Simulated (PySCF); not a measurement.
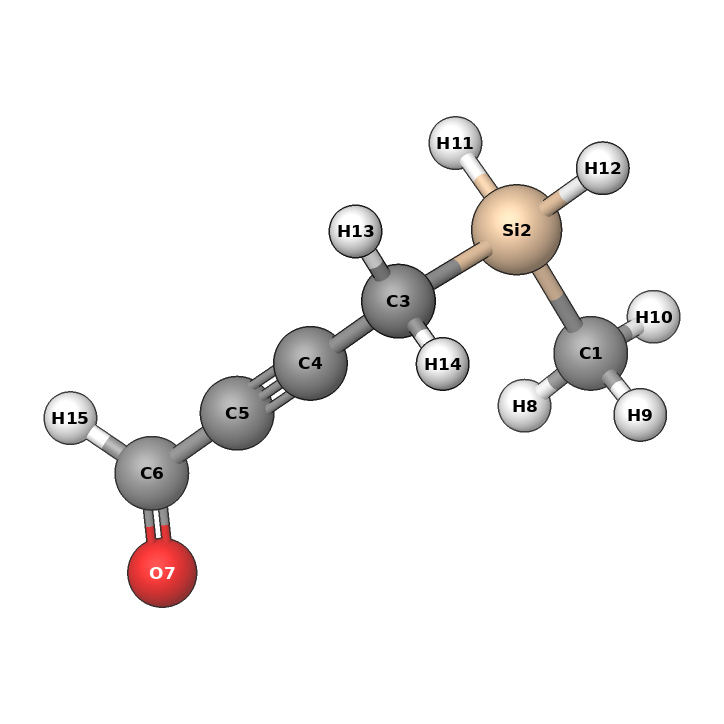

The computed structure is the end point of a GFN2-xTB optimisation. No frequency run is at hand to confirm it as a minimum. Electric field gradients from the ground-state density, B3LYP/pcJ-1 (PySCF 2.14.0), non-relativistic apart from any core potentials.

Give the largest field-gradient component, the quadrupole coupling constant and the asymmetry for 17O at O7 (Q = −25.6 mb), 2H at H8 (Q = 2.86 mb), 2H at H9 (Q = 2.86 mb), 2H at H10 (Q = 2.86 mb), 2H at H11 (Q = 2.86 mb).

```tsv
atom	V_zz (a.u.)	e²qQ/h (MHz)	η
O7	−2.101	12.64	0.49
H8	0.307	0.206	0.00
H9	0.310	0.209	0.00
H10	0.313	0.210	0.00
H11	0.156	0.105	0.02
```

The geometry is semi-empirical. Around Si such bond lengths and angles can be off by a tenth of an ångström or more and by several degrees, and values that hang on the shape move with them.

The B3LYP/pcJ-1 indirect spin-spin coupling run behind this (15 atoms in its input) took 2.1 min (wall time) on one thread of Arm Neoverse N1, with a peak memory of 1.1 GiB. The host was shared, so the time is rough.
